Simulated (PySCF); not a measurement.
# MnBr₆ (-3): ligand-field states

Aim: compute the ligand-field states of MnBr₆ (-3).

Computed with PySCF 2.14.0 and routines of our own; the level stands in each step. Atoms count from 0.

### Step 1. The system as given

7 atoms, charge -3, states of the metal's open shell are computed; geometry from: model geometry, bond lengths from ionic radii.

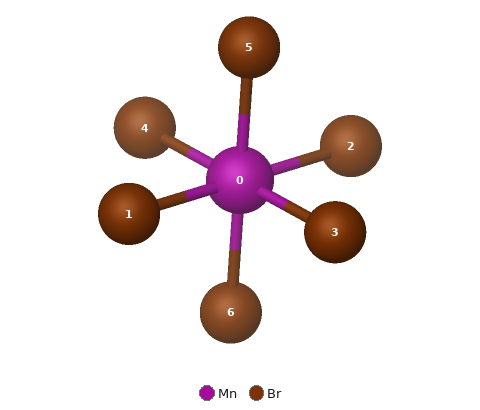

The starting geometry (manganese purple, bromine brown); sticks join atoms by distance alone.

### Step 2. Ligand-field states: state-averaged CASSCF in water

Job settings and geometry (Å):

```
{"job": {"kind": "lf", "basis": {"metal": "x2c-TZVPall", "ligand": "x2c-SVPall"}, "nevpt": true, "solvent": "water"}, "charge": -3, "metal": "Mn", "open_shell": "d4"}
Mn     0.000000     0.000000     0.000000
Br     0.000000     0.000000     2.505000
Br     0.000000     0.000000    -2.505000
Br     2.505000     0.000000     0.000000
Br    -2.505000     0.000000     0.000000
Br     0.000000     2.505000     0.000000
Br    -0.000000    -2.505000     0.000000
```

Method: state-averaged CASSCF of the metal d shell, SC-NEVPT2 on the averaged canonical orbitals, state-interaction spin-orbit coupling.

On the command line:

```
> OMP_NUM_THREADS=1 python lf_run.py task.json out
```

This one command runs all jobs of the session in turn.

The program printed:

```text
basis functions 240, electrons 238, active (4e, 5o)
stage 1: DIIS on the effective Fock matrix, level shift 0.30
cycle   1  E = -16774.5268741795  dE = -1.677e+04  max|g| = 2.643e+00
cycle   2  E = -16780.1221149203  dE = -5.595e+00  max|g| = 1.388e+00
cycle   3  E = -16781.6179942092  dE = -1.496e+00  max|g| = 6.497e-01
cycle   4  E = -16781.5972013898  dE =  2.079e-02  max|g| = 4.523e-01
cycle   5  E = -16781.7324670410  dE = -1.353e-01  max|g| = 1.333e-01
cycle   6  E = -16781.7461616124  dE = -1.369e-02  max|g| = 9.692e-02
cycle   7  E = -16781.7426095107  dE =  3.552e-03  max|g| = 6.863e-02
cycle   8  E = -16781.7441820438  dE = -1.573e-03  max|g| = 1.036e-01
cycle   9  E = -16781.6240022885  dE =  1.202e-01  max|g| = 3.681e-01
cycle  10  E = -16780.4803008353  dE =  1.144e+00  max|g| = 1.427e+00
cycle  11  E = -16778.2131331442  dE =  2.267e+00  max|g| = 2.186e+00
cycle  12  E = -16775.8496489026  dE =  2.363e+00  max|g| = 2.910e+00
cycle  13  E = -16773.8712860263  dE =  1.978e+00  max|g| = 2.668e+00
cycle  14  E = -16772.7965345106  dE =  1.075e+00  max|g| = 2.775e+00
cycle  15  E = -16772.6111015137  dE =  1.854e-01  max|g| = 2.875e+00
stage 2: quasi-Newton rotations from the point of smallest gradient
cycle  17  E = -16781.7459106374  dE = -3.301e-03  max|g| = 9.838e-02
cycle  18  E = -16781.7543052827  dE = -8.395e-03  max|g| = 1.028e-02
cycle  19  E = -16781.7544704683  dE = -1.652e-04  max|g| = 2.597e-03
cycle  20  E = -16781.7544882502  dE = -1.778e-05  max|g| = 9.644e-04
cycle  21  E = -16781.7544895437  dE = -1.294e-06  max|g| = 1.720e-04
cycle  22  E = -16781.7544896399  dE = -9.618e-08  max|g| = 4.450e-05
cycle  23  E = -16781.7544896457  dE = -5.806e-09  max|g| = 8.037e-06
converged average energy = -16781.7544896457

 mult deg   label        CASSCF/cm-1   NEVPT2/cm-1
   5   2   5Eg                 0.0           0.0
   3   3   3T1g            14473.5        7620.5
   5   3   5T2g            11756.0       16856.5
   1   3   1T2g            25487.1       18127.1
   3   2   3Eg             20530.6       19764.1
   1   2   1Eg             26300.0       20446.8
   3   3   3T1g            23031.4       21358.4
   3   3   3T2g            23718.4       22387.6
   3   1   3A1g            26034.4       23593.3
   3   1   3A2g            25487.3       23860.3
   1   1   1A1g            30856.7       25302.5
   3   2   3Eg             28761.1       26485.4
   1   3   1T2g            32022.6       30070.0
   1   1   1A2g            31660.5       30754.3
   1   3   1T1g            33847.9       32184.7
   3   3   3T1g            32409.3       33227.5
   1   2   1Eg             38162.9       34426.3
   3   3   3T1g            31284.9       34899.8
   3   3   3T2g            32190.6       35192.2
   3   3   3T2g            40449.5       38070.0
   3   3   3T2g            37457.3       39834.2
   3   2   3Eg             39965.0       40234.8
   1   2   1Eg             42725.8       43467.8
   1   3   1T2g            40894.2       44296.8
   1   1   1A1g            43777.0       44327.8
   3   3   3T1g            40848.5       46023.7
   1   3   1T2g            48759.2       47643.3
   1   3   1T1g            48129.6       48965.2
   1   1   1A1g            54384.0       50521.6
   1   3   1T2g            53515.6       51610.6
   3   3   3T1g            58083.7       52462.7
   1   3   1T1g            52404.7       52596.6
   1   1   1A2g            54729.4       53566.6
   3   3   3T1g            63203.0       59305.0
   3   1   3A2g            64993.6       61154.8
   1   3   1T1g            66373.5       62167.6
   3   3   3T2g            64513.5       62787.3
   1   2   1Eg             68318.0       64182.8
   1   1   1A1g            69120.1       70140.0
   1   3   1T2g            74466.2       72472.8
   1   3   1T2g            87765.2       77493.4
   1   2   1Eg             91618.1       81899.6
   1   1   1A1g           113917.5       98732.2

spin-orbit levels / cm-1
      0.00  x1  5Eg 1.00
      6.14  x3  5Eg 1.00
     12.20  x2  5Eg 1.00
     17.28  x3  5Eg 1.00
     22.38  x1  5Eg 1.00
   7377.89  x1  3T1g 1.00
   7522.96  x3  3T1g 1.00
   7765.31  x3  3T1g 1.00
   7775.70  x2  3T1g 1.00
  16678.56  x1  5T2g 0.99
  16683.93  x3  5T2g 1.00
  16688.14  x3  5T2g 1.00
  16955.71  x2  5T2g 1.00
  16957.69  x3  5T2g 1.00
  17128.05  x3  5T2g 0.99
  18109.20  x3  1T2g 0.98
  19777.97  x3  3Eg 1.00
  19802.98  x3  3Eg 0.99
  20413.41  x2  1Eg 0.97
  20987.08  x1  3T1g 0.99
  21190.82  x3  3T1g 0.99
  21595.62  x2  3T1g 0.99
  21603.30  x3  3T1g 0.99
  22325.37  x3  3T2g 1.00
  22365.45  x2  3T2g 0.97
  22522.13  x3  3T2g 0.99
```

Run time: 89 s. Hardware: 1 thread of Arm Neoverse V1, shared host; peak memory 0.84 GiB.

In short:

| quantity | value |
| --- | --- |
| spin-orbit constant ζ | 268 cm⁻¹ |

Powder susceptibility:

| T (K) | χT (cm³ K/mol) | μ(eff) |
| --- | --- | --- |
| 2 | 1.295 | 3.22 |
| 5 | 2.322 | 4.31 |
| 10 | 2.746 | 4.69 |
| 20 | 2.904 | 4.82 |
| 30 | 2.938 | 4.85 |
| 50 | 2.958 | 4.86 |
| 75 | 2.965 | 4.87 |
| 100 | 2.969 | 4.87 |
| 150 | 2.973 | 4.88 |
| 200 | 2.976 | 4.88 |
| 250 | 2.979 | 4.88 |
| 300 | 2.981 | 4.88 |

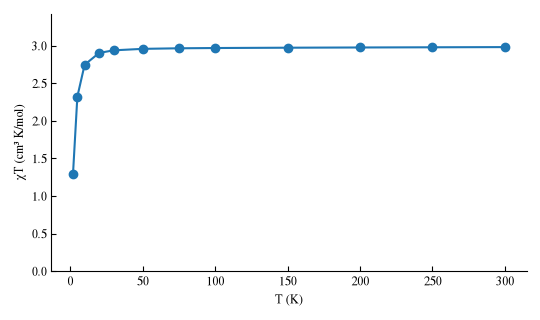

χT against temperature.

### Step 3. Ligand-field states: state-averaged CASSCF (axial bond length × 0.9) in water

Job settings and geometry (Å):

```
{"job": {"kind": "lf", "basis": {"metal": "x2c-TZVPall", "ligand": "x2c-SVPall"}, "nevpt": true, "solvent": "water", "reuse": true}, "charge": -3, "metal": "Mn", "open_shell": "d4"}
Mn     0.000000     0.000000     0.000000
Br     0.000000     0.000000     2.254500
Br     0.000000     0.000000    -2.254500
Br     2.505000     0.000000     0.000000
Br    -2.505000     0.000000     0.000000
Br     0.000000     2.505000     0.000000
Br    -0.000000    -2.505000     0.000000
```

With the program's defaults for keys left out, this is: state-averaged CASSCF of the metal d shell, SC-NEVPT2 on the averaged canonical orbitals, state-interaction spin-orbit coupling.

The program printed:

```text
basis functions 240, electrons 238, active (4e, 5o)
start from the orbitals of the previous structure
stage 1: DIIS on the effective Fock matrix, level shift 0.30
cycle   1  E = -16776.9816180517  dE = -1.678e+04  max|g| = 5.024e+00
cycle   2  E = -16780.2705906937  dE = -3.289e+00  max|g| = 9.604e-01
cycle   3  E = -16781.0630661404  dE = -7.925e-01  max|g| = 1.177e+00
cycle   4  E = -16781.3519649912  dE = -2.889e-01  max|g| = 6.626e-01
cycle   5  E = -16781.5981249809  dE = -2.462e-01  max|g| = 2.561e-01
cycle   6  E = -16781.6145690072  dE = -1.644e-02  max|g| = 2.743e-01
cycle   7  E = -16781.5391505063  dE =  7.542e-02  max|g| = 2.223e-01
cycle   8  E = -16781.6564972810  dE = -1.173e-01  max|g| = 1.917e-01
cycle   9  E = -16781.5956592364  dE =  6.084e-02  max|g| = 2.802e-01
cycle  10  E = -16781.0091641415  dE =  5.865e-01  max|g| = 9.684e-01
cycle  11  E = -16780.4583923500  dE =  5.508e-01  max|g| = 1.344e+00
cycle  12  E = -16780.1980974659  dE =  2.603e-01  max|g| = 1.468e+00
cycle  13  E = -16779.7923581967  dE =  4.057e-01  max|g| = 1.650e+00
cycle  14  E = -16779.3786584367  dE =  4.137e-01  max|g| = 1.820e+00
cycle  15  E = -16778.7332189038  dE =  6.454e-01  max|g| = 2.047e+00
stage 2: quasi-Newton rotations from the point of smallest gradient
cycle  18  E = -16781.6940342856  dE = -3.754e-02  max|g| = 5.103e-02
cycle  19  E = -16781.7001575325  dE = -6.123e-03  max|g| = 1.974e-02
cycle  20  E = -16781.7011970807  dE = -1.040e-03  max|g| = 3.610e-03
cycle  21  E = -16781.7012365535  dE = -3.947e-05  max|g| = 1.194e-03
cycle  22  E = -16781.7012401340  dE = -3.581e-06  max|g| = 4.177e-04
cycle  23  E = -16781.7012404604  dE = -3.263e-07  max|g| = 1.107e-04
cycle  24  E = -16781.7012405013  dE = -4.091e-08  max|g| = 3.315e-05
cycle  25  E = -16781.7012405051  dE = -3.762e-09  max|g| = 5.066e-06
converged average energy = -16781.7012405051

 mult deg   label        CASSCF/cm-1   NEVPT2/cm-1
   5   1   5A1g                0.0           0.0
   3   1   3A2g            15265.1        8258.1
   5   1   5B1g             6999.2        8530.3
   3   2   3Eg             15814.8        9754.6
   1   1   1B2g            25963.0       19151.0
   1   2   1Eg             26807.8       19860.3
   3   1   3A1g            20968.1       20074.6
   1   1   1B1g            26744.6       21089.2
   3   2   3Eg             23959.2       22439.8
   5   2   5Eg             16621.1       22478.3
   1   1   1A1g            27959.5       22839.5
   3   1   3B2g            24620.4       23111.5
   3   1   3B1g            24207.2       23662.5
   5   1   5B2g            18072.2       24363.4
   3   1   3A1g            27174.9       24567.8
   1   1   1A1g            32405.6       26543.9
   3   1   3A2g            27160.8       26909.1
   3   2   3Eg             28451.0       28021.5
   3   1   3B1g            28681.7       28039.2
   1   1   1B2g            32604.5       30210.0
   1   1   1B1g            34042.1       32188.9
   3   1   3A1g            33063.2       32254.1
   3   1   3B1g            33456.8       32724.9
   1   2   1Eg             34163.1       32827.8
   3   1   3A2g            32354.6       35026.2
   1   1   1A2g            37036.0       36097.3
   1   2   1Eg             37792.7       36987.7
   3   2   3Eg             35386.0       37166.6
   1   1   1A1g            40505.2       37995.2
   3   1   3A2g            36599.2       38373.6
   1   1   1B1g            40922.2       39613.5
   3   2   3Eg             36981.8       40008.8
   3   2   3Eg             36472.5       40157.1
   3   1   3B2g            37691.9       42018.5
   3   1   3B2g            44067.9       42802.7
   3   2   3Eg             44430.2       42816.1
   1   1   1B1g            43621.2       44105.5
   3   2   3Eg             41692.4       44665.0
   3   1   3B1g            43710.7       44719.1
   1   2   1Eg             49575.0       46044.0
   3   1   3B2g            42490.9       46548.9
   3   1   3A1g            45106.5       46919.5
   1   1   1B2g            44223.0       47653.3
   1   1   1A1g            47664.5       48066.4
   1   2   1Eg             45535.2       49612.6
   1   1   1A2g            53078.6       51143.2
   3   2   3Eg             46174.5       51162.9
   1   1   1A1g            57360.5       51917.4
   1   2   1Eg             52809.3       52833.3
   3   1   3A2g            48401.0       53010.8
   1   1   1B2g            51814.5       53423.0
   1   1   1A1g            51095.3       53828.7
   1   1   1B2g            56759.4       54384.2
   1   2   1Eg             54228.4       57642.9
   1   1   1B1g            58404.9       57869.2
   3   2   3Eg             61796.8       58368.2
   3   1   3A2g            61124.9       58532.2
   1   1   1A2g            58604.6       60826.8
   1   2   1Eg             61532.9       61953.6
   3   2   3Eg             65938.1       62780.1

spin-orbit levels / cm-1
      0.00  x1  5A1g 1.00
      2.90  x2  5A1g 1.00
     11.49  x2  5A1g 1.00
   8237.32  x1  3A2g 0.95
   8264.62  x2  3A2g 0.99
   8488.17  x1  5B1g 0.96 3Eg 0.04
   8495.82  x1  5B1g 0.94 3Eg 0.03 3A2g 0.03
   8519.36  x2  5B1g 0.98
   8527.83  x1  5B1g 0.99
   9681.55  x1  3Eg 0.96 5B1g 0.04
   9699.42  x1  3Eg 0.94 5B1g 0.04
   9797.58  x2  3Eg 0.97
   9900.81  x1  3Eg 1.00
   9918.99  x1  3Eg 0.99
  19153.04  x1  1B2g 0.99
  19783.84  x2  1Eg 0.80 3A1g 0.19
  20081.06  x1  3A1g 1.00
  20158.76  x2  3A1g 0.81 1Eg 0.18
  21077.45  x1  1B1g 0.98
  22104.76  x1  3Eg 0.86 1A1g 0.07 5Eg 0.06
  22183.51  x1  3Eg 0.90 5Eg 0.09
  22276.27  x2  5Eg 0.99
  22382.66  x1  5Eg 0.93 3Eg 0.05
  22384.90  x2  3Eg 0.52 5Eg 0.46
  22392.86  x1  5Eg 0.90 3Eg 0.09
  22518.99  x1  5Eg 0.83 3Eg 0.14
  22519.39  x2  5Eg 0.54 3Eg 0.42 3B2g 0.03
  22521.41  x1  5Eg 0.86 3B2g 0.08 3Eg 0.06
  22611.32  x2  5Eg 0.86 3B2g 0.09 3Eg 0.04
  22701.09  x1  3Eg 0.94 5Eg 0.04
```

Run time: 79 s. Hardware: 1 thread of Arm Neoverse V1, shared host; peak memory 0.79 GiB.

Warnings kept with the result: strongly covalent, metal-shell active space is small for this complex.

From this job:

| quantity | value |
| --- | --- |
| spin-orbit constant ζ | 255 cm⁻¹ |

Powder susceptibility:

| T (K) | χT (cm³ K/mol) | μ(eff) |
| --- | --- | --- |
| 2 | 2.163 | 4.16 |
| 20 | 2.955 | 4.86 |
| 100 | 2.986 | 4.89 |
| 300 | 2.993 | 4.89 |

### Step 4. Ligand-field states: state-averaged CASSCF (axial bond length × 0.95) in water

Settings changed since step 3:

```diff
@@ -2,4 +2,4 @@
 Mn     0.000000     0.000000     0.000000
-Br     0.000000     0.000000     2.254500
-Br     0.000000     0.000000    -2.254500
+Br     0.000000     0.000000     2.379700
+Br     0.000000     0.000000    -2.379700
 Br     2.505000     0.000000     0.000000
```

With the program's defaults for keys left out, this is: state-averaged CASSCF of the metal d shell, SC-NEVPT2 on the averaged canonical orbitals, state-interaction spin-orbit coupling.

The program printed:

```text
basis functions 240, electrons 238, active (4e, 5o)
start from the orbitals of the previous structure
stage 1: DIIS on the effective Fock matrix, level shift 0.30
cycle   1  E = -16779.7393194731  dE = -1.678e+04  max|g| = 3.888e+00
cycle   2  E = -16781.5932531864  dE = -1.854e+00  max|g| = 3.077e-01
cycle   3  E = -16781.6284174395  dE = -3.516e-02  max|g| = 3.025e-01
cycle   4  E = -16781.1774274610  dE =  4.510e-01  max|g| = 7.938e-01
cycle   5  E = -16780.1775789774  dE =  9.998e-01  max|g| = 1.416e+00
cycle   6  E = -16778.2468044294  dE =  1.931e+00  max|g| = 2.333e+00
cycle   7  E = -16776.2281620574  dE =  2.019e+00  max|g| = 2.664e+00
cycle   8  E = -16774.9590337813  dE =  1.269e+00  max|g| = 2.570e+00
cycle   9  E = -16774.4923069531  dE =  4.667e-01  max|g| = 2.645e+00
cycle  10  E = -16773.8615761979  dE =  6.307e-01  max|g| = 2.500e+00
cycle  11  E = -16773.7422923929  dE =  1.193e-01  max|g| = 2.471e+00
cycle  12  E = -16773.5481537171  dE =  1.941e-01  max|g| = 2.495e+00
cycle  13  E = -16773.2863569889  dE =  2.618e-01  max|g| = 2.588e+00
cycle  14  E = -16773.5983185707  dE = -3.120e-01  max|g| = 2.575e+00
cycle  15  E = -16776.3257013647  dE = -2.727e+00  max|g| = 2.591e+00
stage 2: quasi-Newton rotations from the point of smallest gradient
cycle  18  E = -16781.7024103946  dE = -7.399e-02  max|g| = 1.100e-01
cycle  20  E = -16781.7289110953  dE = -2.650e-02  max|g| = 5.293e-02
cycle  21  E = -16781.7345341615  dE = -5.623e-03  max|g| = 2.108e-02
cycle  22  E = -16781.7354695006  dE = -9.353e-04  max|g| = 2.988e-03
cycle  23  E = -16781.7354958604  dE = -2.636e-05  max|g| = 1.265e-03
cycle  24  E = -16781.7354989499  dE = -3.090e-06  max|g| = 4.496e-04
cycle  25  E = -16781.7354993268  dE = -3.769e-07  max|g| = 1.044e-04
cycle  26  E = -16781.7354993604  dE = -3.355e-08  max|g| = 3.128e-05
cycle  27  E = -16781.7354993632  dE = -2.863e-09  max|g| = 1.370e-05
cycle  28  E = -16781.7354993636  dE = -3.238e-10  max|g| = 1.993e-06
converged average energy = -16781.7354993636

 mult deg   label        CASSCF/cm-1   NEVPT2/cm-1
   5   1   5A1g                0.0           0.0
   5   1   5B1g             3363.6        4175.3
   3   1   3A2g            14958.1        8035.2
   3   2   3Eg             15218.5        8670.4
   1   1   1B2g            25857.4       18787.4
   1   2   1Eg             26251.6       19005.8
   5   2   5Eg             14137.9       19733.1
   3   1   3A1g            20870.8       20072.5
   5   1   5B2g            14767.0       20497.8
   1   1   1B1g            26713.4       20924.3
   1   1   1A1g            27241.3       21628.6
   3   2   3Eg             23620.7       22012.9
   3   1   3B1g            22749.6       22519.7
   3   1   3B2g            24310.7       22953.6
   3   1   3A2g            25247.8       24394.8
   3   1   3A1g            26988.4       24613.5
   3   2   3Eg             26042.7       25291.3
   3   1   3B1g            26915.5       25562.7
   1   1   1A1g            31818.4       26259.9
   3   1   3A1g            30505.2       28841.6
   3   1   3B1g            30901.7       29328.2
   1   1   1B2g            32411.1       30298.7
   1   2   1Eg             33447.5       31916.4
   1   1   1B1g            33037.6       32061.5
   1   2   1Eg             35580.0       34356.9
   1   1   1A2g            35551.7       34374.5
   3   1   3A2g            31951.3       34908.7
   3   1   3A2g            34333.2       35945.4
   1   1   1A1g            39464.3       36082.3
   1   1   1B1g            39467.3       36559.4
   3   2   3Eg             34803.4       36712.9
   3   2   3Eg             33712.7       36936.7
   3   2   3Eg             34288.0       37826.8
   3   1   3B2g            34868.7       38564.6
   3   2   3Eg             42421.5       40338.8
   3   1   3B2g            42187.6       40429.7
   3   2   3Eg             39685.6       42410.0
   3   1   3B1g            41830.3       42617.7
   3   1   3B2g            39955.7       43184.9
   3   1   3A1g            42464.6       43565.5
   1   1   1B1g            43204.8       44007.6
   1   1   1A1g            45591.3       46321.6
   1   1   1B2g            42755.8       46430.7
   1   2   1Eg             43258.4       47159.5
   1   2   1Eg             49460.1       48148.7
   3   2   3Eg             43375.4       48709.0
   1   1   1A1g            46954.1       49055.2
   3   1   3A2g            44713.4       50016.3
   1   1   1A2g            50802.2       50100.8
   1   2   1Eg             50713.5       50304.3
   1   1   1B2g            50460.1       50819.7
   1   1   1A1g            56051.1       51245.3
   1   1   1B2g            54923.1       52559.8
   1   2   1Eg             53242.4       54734.5
   3   1   3A2g            59527.9       55057.2
   3   2   3Eg             59822.3       55105.3
   1   1   1B1g            56687.1       56000.7
   1   2   1Eg             57250.9       57083.3
   1   1   1A2g            55479.2       57196.5
   3   2   3Eg             64398.4       60975.5

spin-orbit levels / cm-1
      0.00  x1  5A1g 1.00
      2.79  x2  5A1g 1.00
     11.05  x2  5A1g 1.00
   4168.53  x1  5B1g 1.00
   4168.64  x1  5B1g 1.00
   4179.38  x2  5B1g 1.00
   4182.98  x1  5B1g 1.00
   7983.07  x1  3A2g 0.89 3Eg 0.10
   8028.41  x2  3A2g 0.96 3Eg 0.04
   8568.34  x1  3Eg 1.00
   8625.02  x1  3Eg 0.89 3A2g 0.10
   8713.46  x2  3Eg 0.96 3A2g 0.04
   8811.22  x1  3Eg 1.00
   8821.86  x1  3Eg 1.00
  18782.28  x1  1B2g 0.99
  18978.61  x2  1Eg 0.97
  19546.84  x2  5Eg 1.00
  19614.52  x1  5Eg 0.97
  19622.35  x1  5Eg 0.97
  19697.79  x2  5Eg 0.95 5B2g 0.04
  19761.51  x1  5Eg 0.92 5B2g 0.08
  19823.37  x1  5Eg 0.99
  19895.63  x2  5Eg 0.97
  20079.38  x1  3A1g 1.00
  20105.69  x2  3A1g 0.98
  20485.71  x1  5B2g 0.94 3Eg 0.03
  20487.51  x1  5B2g 0.94 3Eg 0.03
  20537.68  x2  5B2g 0.92 5Eg 0.07
  20551.51  x1  5B2g 0.91 5Eg 0.08
  20906.37  x1  1B1g 0.98
```

Run time: 89 s. Hardware: 1 thread of Arm Neoverse V1, shared host; peak memory 0.79 GiB.

Key values:

| quantity | value |
| --- | --- |
| spin-orbit constant ζ | 262 cm⁻¹ |

Powder susceptibility:

| T (K) | χT (cm³ K/mol) | μ(eff) |
| --- | --- | --- |
| 2 | 2.190 | 4.18 |
| 20 | 2.950 | 4.86 |
| 100 | 2.980 | 4.88 |
| 300 | 2.988 | 4.89 |

[end of part 1 of 2]
